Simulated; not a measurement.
# Zr2AuO3: a trial structure relaxed, part 2 of 4

Aim: relax Zr2AuO3 from this start, CsAu3S2 type (P-3m1, No. 164), and see where it ends.

DFT PBE, scalar-relativistic, plane waves, PAW. The steps go on from the part before.

## 3. Rough relaxation on the coarse mesh

input.yaml reads:

```yaml
crystal:
  lattice:
    - [4.9503404699, 0.0, 0.0]
    - [-2.475170235, 4.2871206043, 0.0]
    - [0.0, 0.0, 4.061325639]
  atoms:
    - { symbol: Zr, position: [0.6666666667, 0.3333333333, 0.293] }
    - { symbol: Zr, position: [0.3333333333, 0.6666666667, 0.707] }
    - { symbol: Au, position: [0.0, 0.0, 0.5] }
    - { symbol: O, position: [0.5, 0.0, 0.0] }
    - { symbol: O, position: [0.0, 0.5, 0.0] }
    - { symbol: O, position: [0.5, 0.5, 0.0] }
basis:
  ecutwfc: 420
kpoints:
  mp_grid: { grid: [6, 6, 4] }
hamiltonian:
  xc: pbe
scf:
  occupations: { method: gaussian, width: 0.1 }
  lower_state_search: "off"
output:
  forces: true
  stress: true
  eigenvalues: true
relax:
  adjacent_minimum: "off"
  f_tol: 0.04
  max_steps: 70
  cell: { stress_tol: 0.4 }
```

Started as:

```
dft run input.yaml --threads 1 --pin off --max-ram 2560MiB --backend cpu --events-out ev --progress --plain --runs-dir out
```

The program printed:

```text
Warning: RAYON_NUM_THREADS=1 ignored (pool sized by the plan → 1); use --threads N
Engine: dft, x86_64-unknown-linux-gnu
Pseudopotentials: kind: paw
Pseudopotential: Zr, paw, valence charge 12, recommended cutoff 420 eV (normal), Zr.paw
Pseudopotential: Au, paw, valence charge 19, recommended cutoff 420 eV (normal), Au.paw
Pseudopotential: O, paw, valence charge 6, recommended cutoff 420 eV (normal), O.paw
Functional definition: PBE
  parameter kappa = 0.804
  parameter beta = 0.06672455060314922
  exchange = pbe_x(kappa = kappa, mu = beta*pi^2/3)
  correlation = pbe_c(beta = beta)
Crystal: 6 atoms, lattice volume = 86.192 Å³
Basis set: ecut = 420 eV, 1675 PW (Γ), exchange–correlation on 72×72×60 points (8 copies of the dense FFT grid, shifted against one another)
Bands: 37, of which v1, the nominal top of the filled ones, is band 31 counted from 1 (30 counted from 0)
Symmetry: 12 space group operations
Space group: P-3m1 (ITA 164), of the structure as read, at distance tolerance 4.4e-5 Å
k-points: 24 of 144
Non-local potential: Zr, projectors of the file, l = 0: 3, l = 1: 2, l = 2: 2, l = 3: 2
Non-local potential: Au, projectors of the file, l = 0: 3, l = 1: 2, l = 2: 2, l = 3: 1
Non-local potential: O, projectors of the file, l = 0: 2, l = 1: 2, l = 2: 1
PAW form: soft (Blöchl's): semilocal exchange-correlation on the pseudo side does not see the compensation charge
PAW one-centre angular grid: Zr, 590 points (default); XC on 64 Gauss nodes
PAW one-centre angular grid: Au, 590 points (default); XC on 64 Gauss nodes
PAW one-centre angular grid: O, 110 points (default); XC on 64 Gauss nodes
Initial density: superposition of atomic densities (neutral atoms: chi_scale 0, normalization atom), corrected by the library's trained network
Initial wavefunctions: pseudopotential atomic-orbital guess
Functional: x = pbe(κ = 0.804, μ = 0.2195149727645171), c = pbe(β = 0.06672455060314922)
SCF iter   1: F=—  HF=-23221.355120 eV  |F-HF|=—  |Δ(HF+E_count)|=         —  Δρ=1.15e-2  dr2=1.62e-1  ethr=1.77e-3  ⟨swp⟩=5.7  Hψ=3241  notcnv=0
preconditioner: auto → Resta (q_TF=auto, 2.576 Å⁻¹)  ε∞=8.3  [insulator: Δε(μ)=0.112 eV  Ē_g=8.996 eV  σ=0.100 eV  W_gap=0.54  n_scr=26 (ndim 8)  ℏωp=24.3 eV  f_vac=0.010  D(μ)=2.56/eV (n_scr^D=20)  ε∞_Penn≈8.3]
SCF iter   2: F=—  HF=-23221.328062 eV  |F-HF|=—  |Δ(HF+E_count)|=   2.71e-2  Δρ=5.04e-3  dr2=3.85e-2  ethr=2.65e-4  ⟨swp⟩=1.0  Hψ=1080  notcnv=0
SCF iter   3: F=—  HF=-23221.319212 eV  |F-HF|=—  |Δ(HF+E_count)|=   8.85e-3  Δρ=1.15e-3  dr2=2.38e-3  ethr=6.32e-5  ⟨swp⟩=2.3  Hψ=1299  notcnv=0
SCF iter   4: F=—  HF=-23221.318886 eV  |F-HF|=—  |Δ(HF+E_count)|=   3.26e-4  Δρ=2.84e-4  dr2=5.68e-5  ethr=3.90e-6  ⟨swp⟩=2.1  Hψ=1277  notcnv=0
SCF iter   5: F=—  HF=-23221.318900 eV  |F-HF|=—  |Δ(HF+E_count)|=   1.37e-5  Δρ=6.85e-5  dr2=3.71e-6  ethr=9.31e-8  ⟨swp⟩=2.2  Hψ=1483  notcnv=0  defer=2
SCF iter   6: F=—  HF=-23221.318902 eV  |F-HF|=—  |Δ(HF+E_count)|=   2.26e-6  Δρ=2.11e-5  dr2=5.53e-7  ethr=6.07e-9  ⟨swp⟩=2.0  Hψ=1568  notcnv=0  defer=3
SCF iter   7: F=-23221.318902 eV  HF=-23221.318902 eV  |F-HF|=1.27e-8  |Δ(HF+E_count)|=   2.96e-7  Δρ=7.31e-6  dr2=6.68e-8  ethr=1.64e-10  ⟨swp⟩=9.4  Hψ=3454  notcnv=0
SCF 1 converged in 7 iterations: F = -23221.318902 eV  dr2 = 6.68e-8
relax step   1: F+E_penalty+E_count = -23221.31890223 eV  Δ(F+E_penalty+E_count) = +0.000e0 eV  max|allowed force component| = 3.341e0 eV/Å  Δτ_max = 0.0000 Å  P = +33.144 GPa  Ω = 86.192 Å³  (7 SCF iters, dr2 threshold 1.00e-7 eV, accepted)
Crystal: 6 atoms, lattice volume = 95.458 Å³
Basis set: ecut = 420 eV, 1843 PW (Γ), exchange–correlation on 72×72×60 points (8 copies of the dense FFT grid, shifted against one another)
Initial density: handed on by an earlier stage of this run
Initial wavefunctions: those handed on with the density
iter 1 solved again at ethr=6.58e-4 eV; its pass at ethr=3.10e-3 eV (dr2=4.02e-1 eV) is discarded
SCF iter   1: F=—  HF=-23222.906931 eV  |F-HF|=—  |Δ(HF+E_count)|=         —  Δρ=1.59e-2  dr2=4.05e-1  ethr=6.58e-4  ⟨swp⟩=1.0  Hψ=4577  notcnv=0
preconditioner: auto → LDOS  [metal: Δε(μ)=0.016 eV  Ē_g=8.769 eV  σ=0.100 eV  W_gap=0.09  n_scr=26 (ndim 8)  ℏωp=23.1 eV  f_vac=0.017  D(μ)=3.44/eV (n_scr^D=26)  β→1.0]
SCF iter   2: F=—  HF=-23222.843938 eV  |F-HF|=—  |Δ(HF+E_count)|=   6.30e-2  Δρ=1.70e-2  dr2=2.68e-1  ethr=6.58e-4  ⟨swp⟩=2.5  Hψ=1842  notcnv=0  defer=1
preconditioner: auto → Kerker (q_TF=auto, 2.532 Å⁻¹)  [metal: Δε(μ)=0.014 eV  Ē_g=8.543 eV  σ=0.100 eV  W_gap=0.08  n_scr=26 (ndim 8)  ℏωp=23.1 eV  f_vac=0.009  D(μ)=3.54/eV (n_scr^D=26)  β→0.5]
SCF iter   3: F=—  HF=-23222.789771 eV  |F-HF|=—  |Δ(HF+E_count)|=   5.42e-2  Δρ=3.48e-3  dr2=2.43e-2  ethr=4.39e-4  ⟨swp⟩=2.0  Hψ=1440  notcnv=0  defer=26
SCF iter   4: F=—  HF=-23222.782887 eV  |F-HF|=—  |Δ(HF+E_count)|=   6.88e-3  Δρ=1.30e-3  dr2=1.82e-3  ethr=3.98e-5  ⟨swp⟩=2.0  Hψ=1243  notcnv=0  defer=27
SCF iter   5: F=—  HF=-23222.782966 eV  |F-HF|=—  |Δ(HF+E_count)|=   7.92e-5  Δρ=1.00e-3  dr2=1.02e-3  ethr=2.98e-6  ⟨swp⟩=2.0  Hψ=1311  notcnv=0  defer=27
SCF iter   6: F=—  HF=-23222.782792 eV  |F-HF|=—  |Δ(HF+E_count)|=   1.74e-4  Δρ=2.04e-4  dr2=8.00e-5  ethr=1.67e-6  ⟨swp⟩=2.0  Hψ=1276  notcnv=0  defer=27
SCF iter   7: F=—  HF=-23222.782791 eV  |F-HF|=—  |Δ(HF+E_count)|=   1.29e-6  Δρ=8.80e-5  dr2=1.07e-5  ethr=1.31e-7  ⟨swp⟩=2.0  Hψ=1214  notcnv=0  defer=28
SCF iter   8: F=—  HF=-23222.782793 eV  |F-HF|=—  |Δ(HF+E_count)|=   2.43e-6  Δρ=2.23e-5  dr2=7.19e-7  ethr=1.75e-8  ⟨swp⟩=2.0  Hψ=1222  notcnv=0  defer=28
SCF iter   9: F=-23222.782793 eV  HF=-23222.782793 eV  |F-HF|=2.75e-8  |Δ(HF+E_count)|=   3.93e-7  Δρ=8.67e-6  dr2=8.83e-8  ethr=9.84e-10  ⟨swp⟩=8.1  Hψ=3455  notcnv=0
SCF 2 converged in 9 iterations: F = -23222.782793 eV  dr2 = 8.83e-8
relax step   2: F+E_penalty+E_count = -23222.78279343 eV  Δ(F+E_penalty+E_count) = -1.464e0 eV  max|allowed force component| = 7.926e-1 eV/Å  Δτ_max = 0.0053 Å  P = +11.198 GPa  Ω = 95.458 Å³  energy of the carried Pulay correction = -2.700e-2 eV  (9 SCF iters, dr2 threshold 6.00e-7 eV, accepted)
Crystal: 6 atoms, lattice volume = 98.703 Å³
Basis set: ecut = 420 eV, 1915 PW (Γ), exchange–correlation on 72×72×60 points (8 copies of the dense FFT grid, shifted against one another)
iter 1 solved again at ethr=2.36e-4 eV; its pass at ethr=3.10e-3 eV (dr2=1.44e-1 eV) is discarded
SCF iter   1: F=—  HF=-23223.433235 eV  |F-HF|=—  |Δ(HF+E_count)|=         —  Δρ=1.10e-2  dr2=1.44e-1  ethr=2.36e-4  ⟨swp⟩=1.1  Hψ=4796  notcnv=0
preconditioner: auto → Kerker (q_TF=auto, 2.518 Å⁻¹)  [metal: Δε(μ)=0.055 eV  Ē_g=8.574 eV  σ=0.100 eV  W_gap=0.30  n_scr=26 (ndim 8)  ℏωp=22.7 eV  f_vac=0.003  D(μ)=3.24/eV (n_scr^D=26)]
SCF iter   2: F=—  HF=-23223.408636 eV  |F-HF|=—  |Δ(HF+E_count)|=   2.46e-2  Δρ=4.84e-3  dr2=3.94e-2  ethr=2.36e-4  ⟨swp⟩=2.0  Hψ=1148  notcnv=0
SCF iter   3: F=—  HF=-23223.402799 eV  |F-HF|=—  |Δ(HF+E_count)|=   5.84e-3  Δρ=2.74e-3  dr2=1.26e-2  ethr=6.46e-5  ⟨swp⟩=1.5  Hψ=1104  notcnv=0
SCF iter   4: F=—  HF=-23223.400765 eV  |F-HF|=—  |Δ(HF+E_count)|=   2.03e-3  Δρ=1.16e-3  dr2=3.21e-3  ethr=2.06e-5  ⟨swp⟩=2.0  Hψ=1256  notcnv=0
SCF iter   5: F=—  HF=-23223.400214 eV  |F-HF|=—  |Δ(HF+E_count)|=   5.51e-4  Δρ=4.84e-4  dr2=5.61e-4  ethr=5.27e-6  ⟨swp⟩=2.4  Hψ=1134  notcnv=0
SCF iter   6: F=—  HF=-23223.400212 eV  |F-HF|=—  |Δ(HF+E_count)|=   2.06e-6  Δρ=1.64e-4  dr2=3.19e-5  ethr=9.19e-7  ⟨swp⟩=2.1  Hψ=1203  notcnv=0
SCF iter   7: F=—  HF=-23223.400227 eV  |F-HF|=—  |Δ(HF+E_count)|=   1.44e-5  Δρ=4.26e-5  dr2=2.07e-6  ethr=5.23e-8  ⟨swp⟩=2.0  Hψ=1234  notcnv=0
SCF iter   8: F=-23223.400228 eV  HF=-23223.400228 eV  |F-HF|=2.06e-8  |Δ(HF+E_count)|=   9.20e-7  Δρ=8.12e-6  dr2=7.09e-8  ethr=9.84e-10  ⟨swp⟩=8.4  Hψ=3531  notcnv=0
SCF 3 converged in 8 iterations: F = -23223.400228 eV  dr2 = 7.09e-8
relax step   3: F+E_penalty+E_count = -23223.40022758 eV  Δ(F+E_penalty+E_count) = -6.174e-1 eV  max|allowed force component| = 5.710e-1 eV/Å  Δτ_max = 0.0282 Å  P = +2.063 GPa  Ω = 98.703 Å³  energy of the carried Pulay correction = -3.583e-2 eV  (8 SCF iters, dr2 threshold 6.00e-7 eV, accepted)
[... from here on, the SCF cycles and remarks between the steps are left out ...]
relax step   4: F+E_penalty+E_count = -23223.68957192 eV  Δ(F+E_penalty+E_count) = -2.893e-1 eV  max|allowed force component| = 8.908e-1 eV/Å  Δτ_max = 0.0548 Å  P = -0.552 GPa  Ω = 96.989 Å³  energy of the carried Pulay correction = -3.121e-2 eV  (7 SCF iters, dr2 threshold 6.00e-7 eV, accepted)
relax step   5: F+E_penalty+E_count = -23224.00069949 eV  Δ(F+E_penalty+E_count) = -3.111e-1 eV  max|allowed force component| = 1.345e0 eV/Å  Δτ_max = 0.0797 Å  P = -0.872 GPa  Ω = 93.159 Å³  energy of the carried Pulay correction = -2.056e-2 eV  (7 SCF iters, dr2 threshold 6.00e-7 eV, accepted)
relax step   6: F+E_penalty+E_count = -23224.37977666 eV  Δ(F+E_penalty+E_count) = -3.791e-1 eV  max|allowed force component| = 2.018e0 eV/Å  Δτ_max = 0.0925 Å  P = +0.289 GPa  Ω = 88.831 Å³  energy of the carried Pulay correction = -7.979e-3 eV  (7 SCF iters, dr2 threshold 6.00e-7 eV, accepted)
relax step   7: F+E_penalty+E_count = -23224.77179835 eV  Δ(F+E_penalty+E_count) = -3.920e-1 eV  max|allowed force component| = 2.694e0 eV/Å  Δτ_max = 0.1096 Å  P = +3.115 GPa  Ω = 84.402 Å³  energy of the carried Pulay correction = +5.556e-3 eV  (8 SCF iters, dr2 threshold 6.00e-7 eV, accepted)
relax step   8: F+E_penalty+E_count = -23225.27656747 eV  Δ(F+E_penalty+E_count) = -5.048e-1 eV  max|allowed force component| = 2.173e0 eV/Å  Δτ_max = 0.1945 Å  P = +6.441 GPa  Ω = 79.865 Å³  energy of the carried Pulay correction = +2.017e-2 eV  (8 SCF iters, dr2 threshold 6.00e-7 eV, accepted)
relax step   9: F+E_penalty+E_count = -23225.72944221 eV  Δ(F+E_penalty+E_count) = -4.529e-1 eV  max|allowed force component| = 5.115e-1 eV/Å  Δτ_max = 0.2000 Å  P = -1.004 GPa  Ω = 80.440 Å³  energy of the carried Pulay correction = +1.828e-2 eV  (7 SCF iters, dr2 threshold 6.00e-7 eV, accepted)
relax step  10: F+E_penalty+E_count = -23225.73032278 eV  Δ(F+E_penalty+E_count) = -8.806e-4 eV  max|allowed force component| = 2.500e-1 eV/Å  Δτ_max = 0.1197 Å  P = +5.859 GPa  Ω = 77.806 Å³  energy of the carried Pulay correction = +2.707e-2 eV  (7 SCF iters, dr2 threshold 6.00e-7 eV, rejected (line search))
relax step  11: F+E_penalty+E_count = -23225.76310921 eV  Δ(F+E_penalty+E_count) = -3.367e-2 eV  max|allowed force component| = 1.633e-1 eV/Å  Δτ_max = 0.0599 Å  P = -0.243 GPa  Ω = 79.964 Å³  energy of the carried Pulay correction = +1.984e-2 eV  (9 SCF iters, accepted)
relax step  12: F+E_penalty+E_count = -23225.76683370 eV  Δ(F+E_penalty+E_count) = -3.724e-3 eV  max|allowed force component| = 3.457e-3 eV/Å  Δτ_max = 0.0262 Å  P = +0.002 GPa  Ω = 79.847 Å³  energy of the carried Pulay correction = +2.023e-2 eV  (5 SCF iters, dr2 threshold 6.00e-7 eV, accepted)
relax step  13: F+E_penalty+E_count = -23225.90276173 eV  Δ(F+E_penalty+E_count) = -1.359e-1 eV  max|allowed force component| = 3.400e-3 eV/Å  Δτ_max = 0.0000 Å  P = +1.884 GPa  Ω = 79.847 Å³  stress off target by 2.92e0 GPa  SCF on the basis re-selected at this cell (its energy is not comparable with the rows above)  (7 SCF iters)
relax step  14: F+E_penalty+E_count = -23225.91286483 eV  Δ(F+E_penalty+E_count) = -1.010e-2 eV  max|allowed force component| = 7.091e-5 eV/Å  Δτ_max = 0.0005 Å  P = +0.352 GPa  Ω = 80.691 Å³  energy of the carried Pulay correction = -2.551e-3 eV  (6 SCF iters, dr2 threshold 6.00e-7 eV, accepted)
relax step  15: F+E_penalty+E_count = -23225.91263628 eV  Δ(F+E_penalty+E_count) = +2.286e-4 eV  max|allowed force component| = 8.260e-5 eV/Å  Δτ_max = 0.0000 Å  P = -0.015 GPa  Ω = 80.882 Å³  energy of the carried Pulay correction = -3.117e-3 eV  (5 SCF iters, dr2 threshold 5.92e-7 eV, accepted)
iter 1 solved again at ethr=3.64e-8 eV; its pass at ethr=3.10e-3 eV (dr2=2.22e-5 eV) is discarded
SCF iter   1: F=—  HF=-23225.916071 eV  |F-HF|=—  |Δ(HF+E_count)|=         —  Δρ=1.87e-4  dr2=2.43e-6  ethr=3.64e-8  ⟨swp⟩=3.9  Hψ=5690  notcnv=0
preconditioner: auto → Kerker (q_TF=auto, 2.603 Å⁻¹)  [metal: Δε(μ)=0.027 eV  Ē_g=9.233 eV  σ=0.100 eV  W_gap=0.15  n_scr=32 (ndim 8)  ℏωp=25.1 eV  f_vac=0.000  D(μ)=4.34/eV (n_scr^D=44)]
SCF iter   2: F=—  HF=-23225.916178 eV  |F-HF|=—  |Δ(HF+E_count)|=   1.07e-4  Δρ=9.43e-5  dr2=7.95e-7  ethr=3.98e-9  ⟨swp⟩=2.0  Hψ=1301  notcnv=0
SCF iter   3: F=—  HF=-23225.916200 eV  |F-HF|=—  |Δ(HF+E_count)|=   2.26e-5  Δρ=3.19e-5  dr2=1.33e-7  ethr=1.30e-9  ⟨swp⟩=2.0  Hψ=1186  notcnv=0
SCF iter   4: F=—  HF=-23225.916202 eV  |F-HF|=—  |Δ(HF+E_count)|=   2.39e-6  Δρ=3.60e-6  dr2=2.02e-8  ethr=2.18e-10  ⟨swp⟩=2.0  Hψ=1328  notcnv=0
SCF iter   5: F=-23225.916202 eV  HF=-23225.916202 eV  |F-HF|=4.04e-10  |Δ(HF+E_count)|=   1.09e-8  Δρ=7.39e-7  dr2=3.61e-10  ethr=6.30e-12  ⟨swp⟩=2.9  Hψ=3350  notcnv=0
SCF 16 converged in 5 iterations: F = -23225.916202 eV  dr2 = 3.61e-10
relax step  16: F+E_penalty+E_count = -23225.91620248 eV  Δ(F+E_penalty+E_count) = -3.566e-3 eV  max|allowed force component| = 8.250e-5 eV/Å  Δτ_max = 0.0000 Å  P = +0.054 GPa  Ω = 80.882 Å³  stress off target by 9.00e-2 GPa  SCF on the basis re-selected at this cell (its energy is not comparable with the rows above)  (5 SCF iters)
basis re-selected at this cell: Δ(F+E_penalty+E_count) = -3.566e-3 eV, ΔP = +0.069 GPa vs the last step (what re-selecting the basis moved, of the pressure what is left beyond the Pulay correction that the steps carried, after the strain that the cell walked since its last selection, with what the two solves' SCF thresholds leave and, on support functions, any second-order correction that the steps lacked; it is no measure of the basis error at this ecutwfc). This SCF's stress stands 9.00e-2 GPa from its target on what of the cell is left free (relax.cell.stress_tol is 4.00e-1 GPa) and its largest allowed force component is 8.25e-5 eV/Å (relax.f_tol is 4.00e-2 eV/Å): within both
SCF converged after 5 iterations
Free energy (F): -23225.916202 eV
Harris-Foulkes:  -23225.916202 eV  (|F-HF|=4.04e-10)
Internal energy: -23225.894488 eV  (E = F + TS)
E sigma→0 (E₀):  -23225.905345 eV
Entropy (-TS):   -0.021714 eV (-3.619 meV/atom)
Fermi energy:    15.517980 eV
--- Per-component energies (eV) ---
  E_band       = -426.238750
  E_kinetic    = 1802.422599
  E_local      = -4073.325210  (includes V_loc(G=0)·N_el)
  E_nonlocal   = 371.213259
  E_hartree    = 1522.711747
  E_xc         = -775.997946
  E_vxc        = -943.907710  (∫ρ·V_xc dr)
  E_paw        = -16087.295619  (= ΣΔE_a)
  E_vpaw       = -628.073803  (= ΣTr[D̂ρ^β])
  E_aug_tail   = 0.008967  (compensation charges beyond the density's cutoff)
  E_ewald      = -5985.632285
  E_smearing   = -0.021714  (= −TS)
  E_closure    = 0.000000  (closes the sum)
  Σ components = -23225.916202   (vs F -23225.916202, Δ=0.00e0)
--- Forces (eV/Å), atoms counted from 1 ---
  atom   1  Zr     0.00000000     0.00000000     0.00008250
  atom   2  Zr    -0.00000000    -0.00000000    -0.00008250
  atom   3  Au     0.00000000     0.00000000     0.00000000
  atom   4  O      0.00000000     0.00000000     0.00000000
  atom   5  O      0.00000000     0.00000000     0.00000000
  atom   6  O      0.00000000     0.00000000     0.00000000
  max |Σ_I F_I| component: 2.31e-18 eV/Å
--- Stress (GPa, compression-positive) ---
        0.089957      -0.000000       0.000000
        0.000000       0.089957       0.000000
        0.000000       0.000000      -0.017008
  P = ⅓ Tr σ = 0.0543 GPa (0.543 kbar)
--- Band table (eV; the first three rows and the last of 24) ---
  k-point 0: bands = ["-89.4707", "-41.0017", "-41.0017", "-40.7364", "-35.3239", "-35.2443", "-13.8056", "-13.8056", "-13.2001", "-13.2001", "-12.9030", "-12.7712", "-5.2821", "-3.8710", "-3.8710", "6.4963", "8.8488", "8.8488", "8.9828", "8.9828", "10.3503", "10.4798", "10.4798", "10.7304", "10.8058", "11.4921", "11.5165", "11.5165", "12.6819", "12.6819", "14.0658", "16.1397", "16.1397", "17.4893", "17.4893", "17.4986", "17.5510"]
  k-point 1: bands = ["-89.4696", "-40.9988", "-40.9988", "-40.7728", "-35.2652", "-35.1896", "-13.6519", "-13.6281", "-13.6281", "-13.3202", "-13.1225", "-13.1225", "-4.4284", "-4.2866", "-4.2866", "7.9932", "8.4158", "8.4158", "8.5219", "8.7428", "8.7428", "10.0350", "10.0350", "11.6621", "11.6621", "11.6743", "11.9270", "12.3838", "12.3838", "12.4709", "15.7868", "16.2742", "16.2742", "17.3598", "17.3598", "18.2674", "19.0030"]
  k-point 2: bands = ["-89.4685", "-40.9959", "-40.9959", "-40.8089", "-35.2056", "-35.1341", "-14.2911", "-13.8261", "-13.4372", "-13.4372", "-13.0430", "-13.0430", "-4.7133", "-4.7133", "-3.6362", "7.2562", "7.6116", "7.6116", "8.6429", "8.6429", "9.5517", "10.3362", "10.3362", "11.8207", "11.8207", "11.8687", "12.4105", "12.4105", "12.5822", "14.7512", "14.7512", "16.3144", "17.4836", "17.4836", "17.5320", "18.7038", "18.7038"]
  k-point 23: bands = ["-89.4685", "-40.9959", "-40.9959", "-40.8089", "-35.1699", "-35.1699", "-14.0679", "-14.0679", "-13.4724", "-13.2421", "-13.2421", "-13.0064", "-4.7240", "-4.1794", "-4.1794", "8.0506", "8.0506", "8.3943", "8.6084", "8.7162", "8.7162", "9.5992", "10.6294", "10.6294", "11.5299", "11.7570", "11.7570", "12.0129", "12.0129", "15.4143", "16.3500", "16.3500", "17.8026", "18.2955", "18.2955", "18.6632", "19.1198"]
--- Relaxed structure (14 steps of the walk, 13 accepted, 2 SCFs on fresh bases) ---
  F+E_penalty+E_count = -23225.91620248 eV   max|allowed force component| = 8.250e-5 eV/Å   (the final SCF, on the basis selected at the relaxed cell)
  cell:  # Å, volume = 80.8822 Å³
    - [5.584774135920299, 3.256727641184051e-11, -8.538296651317146e-17]
    - [-2.7923870679883533, 4.8365562760889835, 6.403722488484265e-17]
    - [-7.004932956501091e-17, 2.0221499639979355e-17, 2.9944105306930093]
  atoms:
    - { symbol: Zr, position: [0.6666666666666667, 0.33333333333333326, 0.49999655490977135] }
    - { symbol: Zr, position: [0.3333333333333332, 0.6666666666666666, 0.5000034450902284] }
    - { symbol: Au, position: [0.0, -3.851859888774472e-34, 0.49999999999999994] }
    - { symbol: O, position: [0.5, -4.0389671954906917e-28, -1.0322364599430435e-18] }
    - { symbol: O, position: [-5.551115123125783e-17, 0.49999999999999994, -1.0322364599430435e-18] }
    - { symbol: O, position: [0.4999999999999999, 0.49999999999999994, -1.0322364599430435e-18] }
```

Wall time 38 s (1 thread of Intel Xeon 6975P-C (Granite Rapids), shared host); peak memory 0.47 GiB.

The steps of the relaxation:

```csv
step,energy from step 1 (eV/cell),largest force component (eV/Å),pressure (GPa),volume (Å³)
1,0.0000,3.3412,33.14,86.19
2,-1.4639,0.7926,11.20,95.46
3,-2.0813,0.5710,2.06,98.70
4,-2.3707,0.8908,-0.55,96.99
5,-2.6818,1.3452,-0.87,93.16
6,-3.0609,2.0181,0.29,88.83
7,-3.4529,2.6939,3.12,84.40
8,-3.9577,2.1727,6.44,79.86
9,-4.4105,0.5115,-1.00,80.44
10,-4.4114,0.2500,5.86,77.81
11,-4.4442,0.1633,-0.24,79.96
12,-4.4479,0.0035,0.00,79.85
13,-4.5839,0.0034,1.88,79.85
14,-4.5940,0.0001,0.35,80.69
15,-4.5937,0.0001,-0.02,80.88
16,-4.5973,0.0001,0.05,80.88
```

Step 1 is the start. Steps 13, 16 each repeat the geometry before them on a plane-wave basis chosen anew, so the energy can jump there without any move. Step 10 was tried and not accepted.

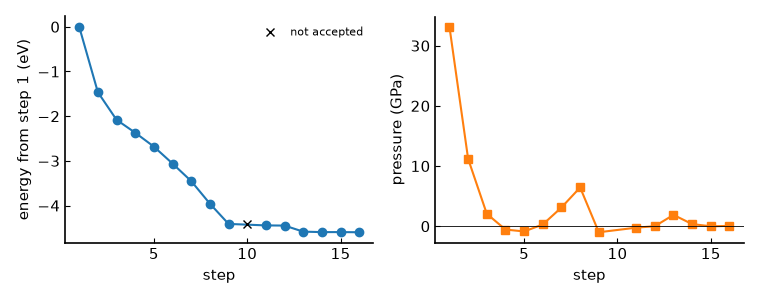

Energy and pressure along the relaxation.

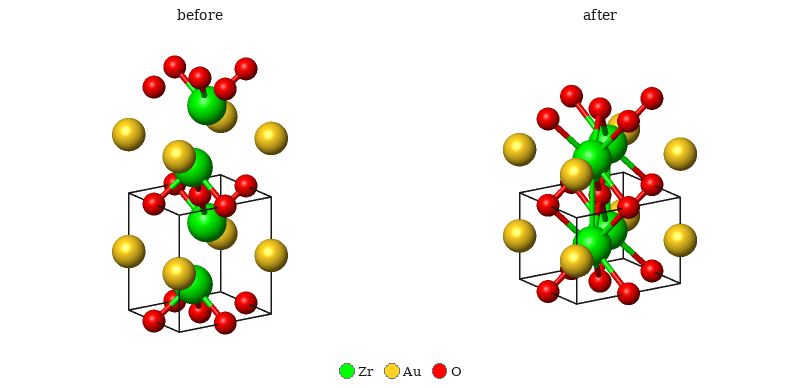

The structure before (left) and after (right) the relaxation, drawn at the same scale.

|  | before | after | change |
| --- | --- | --- | --- |
| a (Å) | 4.950 | 5.585 | +12.8 % |
| b (Å) | 4.950 | 5.585 | +12.8 % |
| c (Å) | 4.061 | 2.994 | -26.3 % |
| volume (Å³/atom) | 14.37 | 13.48 | -6.2 % |
| shortest distance (Å) | 1.860 | 2.200 | +18.3 % |
| space group (0.01 Å) | P-3m1 | P6/mmm | changed |

(Part 2 of 4 ends here.)
